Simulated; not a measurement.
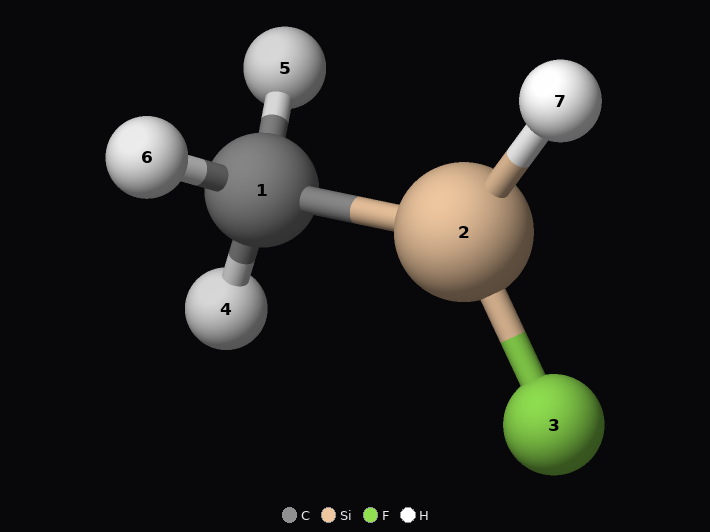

State: charge +1, singlet. Computed geometry: PBE0-D4/def2-TZVP optimisation. No frequency run is at hand to confirm it as a minimum.

Give these bond angles: Si2–C1–H4, Si2–C1–H5, Si2–C1–H6, H4–C1–H5, H4–C1–H6, H5–C1–H6, C1–Si2–F3, C1–Si2–H7, F3–Si2–H7.

```tsv
angle	degrees
Si2–C1–H4	111.9
Si2–C1–H5	109.1
Si2–C1–H6	108.5
H4–C1–H5	110.5
H4–C1–H6	109.9
H5–C1–H6	106.8
C1–Si2–F3	119.8
C1–Si2–H7	127.4
F3–Si2–H7	112.7
```

Cost: the PBE0-D4/def2-TZVP run behind this (7 atoms in its input) took 24 s of wall time on 2 threads of Intel Xeon Platinum 8259CL. The host was shared with other jobs. The program was a development build.
